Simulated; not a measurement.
# Calculations on CH5SSi

**1. Relaxation**

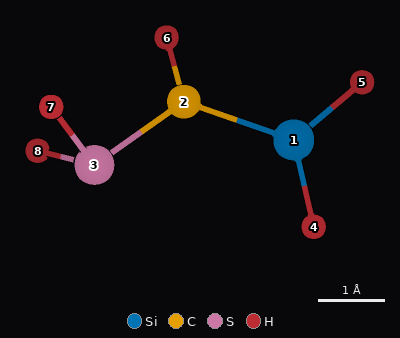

CH$_{5}$SSi (charge +1), before the relaxation. The picture is a ball-and-stick view, seen at a tilt.

The run was meant to prepare an end point of a later path (inversion) calculation, from a guessed geometry; whether the relaxed structure still is that end point isn't judged here.

These are results of an electronic-structure code, RKS PBE0-D4/def2-SVP, not measurements.

The input:
```yaml
crystal:
  periodic: [false, false, false]
  atoms:
    - { symbol: Si, position_ang: [-0.86644, 0.98272, -0.98902] }
    - { symbol: C, position_ang: [0.12021, 0.24491, 0.30488] }
    - { symbol: S, position_ang: [0.57159, -1.45818, 0.32342] }
    - { symbol: H, position_ang: [-1.34332, 0.18287, -2.10205] }
    - { symbol: H, position_ang: [-1.17833, 2.39292, -0.89983] }
    - { symbol: H, position_ang: [0.49446, 0.80834, 1.14575] }
    - { symbol: H, position_ang: [1.90411, -1.37187, 0.59871] }
    - { symbol: H, position_ang: [0.29772, -1.78171, 1.61814] }
total_charge: 1
basis:
  gaussian: { orbitals: def2-SVP }
hamiltonian:
  xc: pbe0
  dispersion: d4
relax:
  f_tol: 0.015
  max_steps: 40
```

Run as
```bash
dft run input.yaml --threads 1 --pin off --max-ram 2048MiB --backend cpu --events-out ev --progress --plain --runs-dir out
```

Where does the relaxation end?

The largest move after the best rigid fit is that of H4, 0.099 Å. By element the largest moves are H 0.099 Å, S 0.072 Å, Si 0.055 Å, C 0.047 Å. Some distances before and after: Si1–C2 1.787 → 1.732 Å, C2–S3 1.762 → 1.730 Å, Si1–H4 1.451 → 1.479 Å, C2–H6 1.079 → 1.095 Å. Bond angles that change, for instance: C2–S3–H7 101.0° → 104.9°, S3–C2–H6 114.1° → 117.1°, Si1–C2–S3 123.2° → 120.6°. After 3 accepted moves (4 points after the start) the energy has fallen by 0.108 eV. Largest force component: 1.6 eV/Å at the start, 0.014 eV/Å at the end. The line search rejected the trial step at point 3 of the run, counted from 0. Cost: 14 s on 1 thread of Arm Neoverse V2, with other jobs on the host, peak memory 0.14 GiB.

Final geometry:

```xyz
8

Si   -0.8375    0.9574   -0.9500
C     0.1260    0.2877    0.3240
S     0.5550   -1.3885    0.3153
H    -1.3051    0.1014   -2.0620
H    -1.1810    2.3921   -0.9047
H     0.4893    0.8919    1.1617
H     1.9015   -1.4070    0.5454
H     0.2518   -1.8348    1.5704
```

After the run, drawn alike:

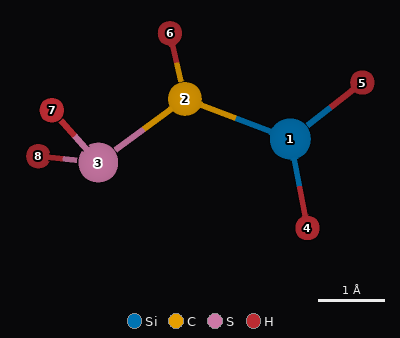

**2. Relaxation**

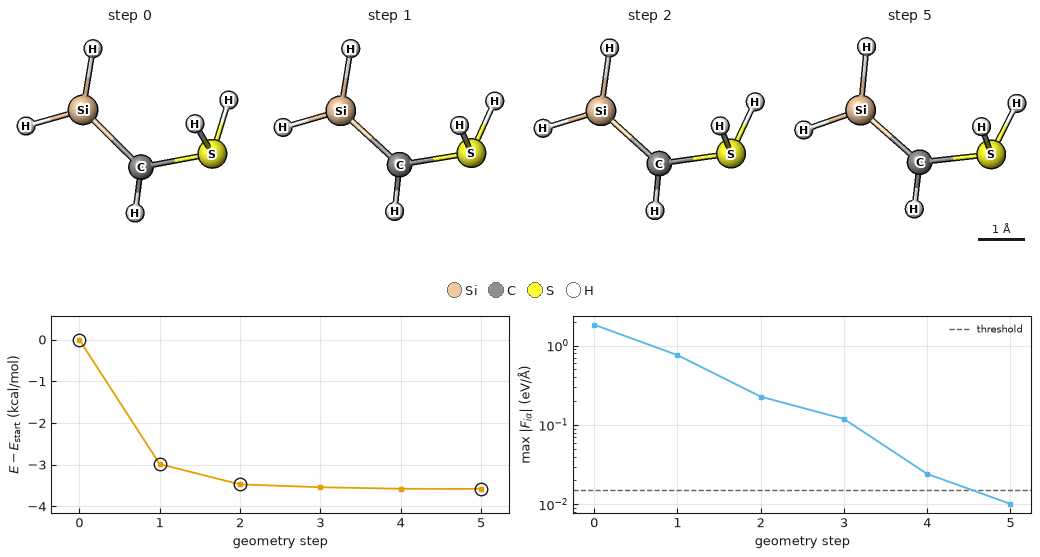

Frames of a relaxation of CH$_{5}$SSi (charge +1), marked on the history of the run. Style: ball-and-stick. Shown at a tilt.

The run was meant to prepare an end point of a later path (inversion) calculation, from a guessed geometry; whether the relaxed structure still is that end point isn't judged here.

The calculation used an electronic-structure code, RKS PBE0-D4/def2-SVP.

The input:
```yaml
crystal:
  periodic: [false, false, false]
  atoms:
    - { symbol: Si, position_ang: [-0.86644, 0.98272, -0.98902] }
    - { symbol: C, position_ang: [0.12021, 0.24491, 0.30488] }
    - { symbol: S, position_ang: [0.57159, -1.45818, 0.32342] }
    - { symbol: H, position_ang: [-1.34332, 0.18287, -2.10205] }
    - { symbol: H, position_ang: [-1.17833, 2.39292, -0.89983] }
    - { symbol: H, position_ang: [0.49446, 0.80834, 1.14575] }
    - { symbol: H, position_ang: [0.97778, -1.63442, -0.96607] }
    - { symbol: H, position_ang: [-0.62836, -2.04418, 0.05378] }
total_charge: 1
basis:
  gaussian: { orbitals: def2-SVP }
hamiltonian:
  xc: pbe0
  dispersion: d4
relax:
  f_tol: 0.015
  max_steps: 40
output:
  orbitals: {}
```

Run as
```bash
dft run input.yaml --threads 1 --pin off --max-ram 2048MiB --backend cpu --events-out ev --progress --plain --runs-dir out
```

**What happens along the run?**

The largest move after the best rigid fit is that of H8, 0.19 Å. Largest moves by element: H 0.19 Å, C 0.11 Å, Si 0.06 Å, S 0.03 Å. Among the contacts that change: Si1–C2 1.787 → 1.730 Å, Si1–H4 1.451 → 1.480 Å, C2–S3 1.762 → 1.738 Å, C2–H6 1.079 → 1.096 Å. Among the angles between lasting bonds that change: Si1–C2–S3 123.2° → 130.7°, C2–S3–H7 101.0° → 106.1°, S3–C2–H6 114.1° → 109.4°. After 5 geometry steps the energy has fallen by 3.58 kcal/mol. Largest force component: 1.8 eV/Å at the start, 0.01 eV/Å at the end. Cost: 17 s on 1 thread of Arm Neoverse V2, on a shared host, peak memory 0.14 GiB. From step 0 to 1: H8 moves most (0.13 Å), energy −2.98 kcal/mol. From step 1 to 2: H4 moves most (0.03 Å), energy −0.49 kcal/mol. From step 2 to 5: H4 moves most (0.07 Å), energy −0.11 kcal/mol.

```csv
step,"E − E(0), kcal/mol","largest force component, eV/Å"
0,0.00,1.8302
1,-2.98,0.7592
2,-3.47,0.2275
3,-3.54,0.1191
4,-3.58,0.0242
5,-3.58,0.0102
```

**3. Path**

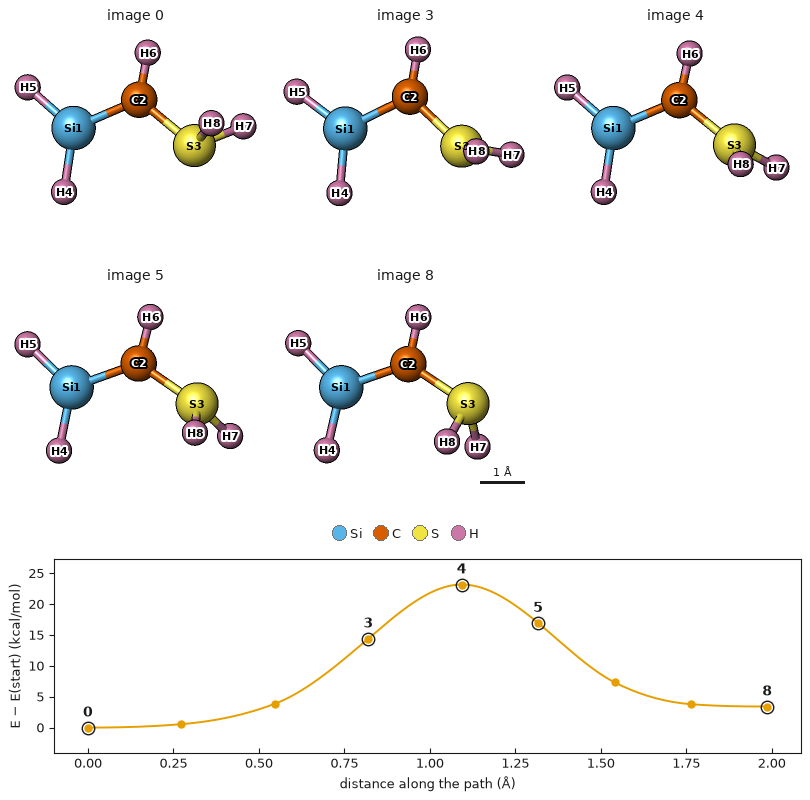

A search for the minimum-energy path of CH5SSi (charge +1) by the nudged elastic band. Images are numbered from 0 (start) to 8 (end). A ball-and-stick model, seen from a free direction.

Computed with RKS PBE0-D4/def2-SVP.

Input
```yaml
crystal:
  periodic: [false, false, false]
  atoms:
    - { symbol: Si, position_ang: [-0.837542, 0.957393, -0.949972] }
    - { symbol: C, position_ang: [0.125975, 0.287684, 0.323978] }
    - { symbol: S, position_ang: [0.55501, -1.388532, 0.315286] }
    - { symbol: H, position_ang: [-1.305118, 0.101438, -2.062023] }
    - { symbol: H, position_ang: [-1.180977, 2.392095, -0.904636] }
    - { symbol: H, position_ang: [0.48934, 0.891861, 1.161689] }
    - { symbol: H, position_ang: [1.90151, -1.407055, 0.545344] }
    - { symbol: H, position_ang: [0.251801, -1.834884, 1.570334] }
total_charge: 1
basis:
  gaussian: { orbitals: def2-SVP }
hamiltonian:
  xc: pbe0
  dispersion: d4
neb:
  order_check: false
  images: 7
  f_tol: 0.05
  max_iterations: 60
  initial_path: idpp
  final_atoms:
    - { symbol: Si, position_ang: [-0.74501979, 0.85422135, -0.8482949] }
    - { symbol: C, position_ang: [0.21270989, 0.45112039, 0.53460843] }
    - { symbol: S, position_ang: [0.92024636, -1.05953312, 1.02065164] }
    - { symbol: H, position_ang: [-1.09452388, -0.17054177, -1.8577917] }
    - { symbol: H, position_ang: [-1.21283136, 2.24511145, -1.01111735] }
    - { symbol: H, position_ang: [0.46245681, 1.22384101, 1.27025135] }
    - { symbol: H, position_ang: [1.54084719, -1.56071035, -0.08635438] }
    - { symbol: H, position_ang: [-0.08388622, -1.98350897, 0.9780469] }
```

Run as
```bash
dft run input.yaml --threads 1 --pin off --max-ram 2048MiB --backend cpu --events-out ev --progress --plain --runs-dir out
```

Q: Read off the barrier and say what moves.

A: The motion is an umbrella inversion at S3. No bond forms or breaks between the ends. Among the angles between lasting bonds that change up to the highest image: C2–S3–H7 104.9° → 124.6°, H7–S3–H8 93.4° → 110.7°. The energy climbs by 23.2 kcal/mol to image 4 and then falls by 19.8 kcal/mol, so the end point sits at +3.4 kcal/mol. The band converged in 9 iterations. The largest component of the band force went from 1.3 to 0.014 eV/Å. The climbing image converged on the top of the path. Its vibrational analysis gives one imaginary mode (862i cm⁻¹), as a transition state must have.

The run took 2.3 min on 1 thread of Arm Neoverse V2, on a shared host, peak memory 0.16 GiB.
